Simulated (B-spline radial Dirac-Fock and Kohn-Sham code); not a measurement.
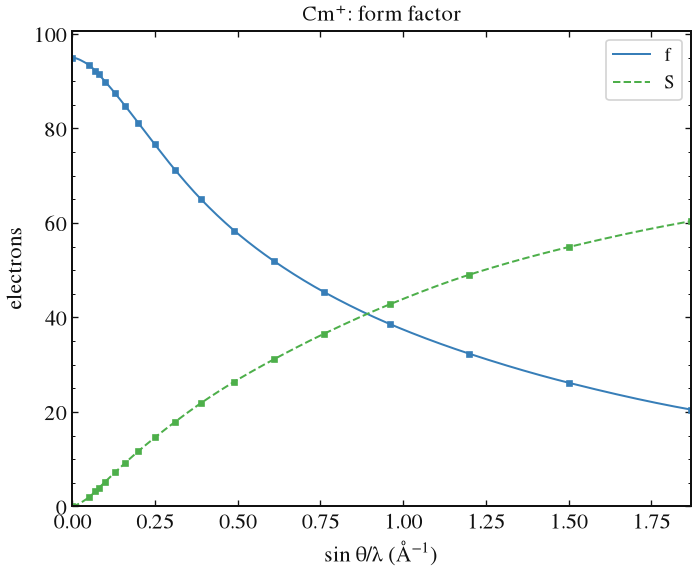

The X-ray form factor f and the incoherent scattering function S against sin θ/λ. It refers to Cm⁺ in the configuration [Rn] 5f7 7s1 7p1, which is not the ground configuration. The calculation used the spherical Dirac–Fock density (average of configuration), S by Waller and Hartree (a B-spline radial atomic code).

How many electrons does the species have?

95, the value of f at zero angle.

Where has f fallen to half its forward value?

Near sin θ/λ = 0.71 Å⁻¹.
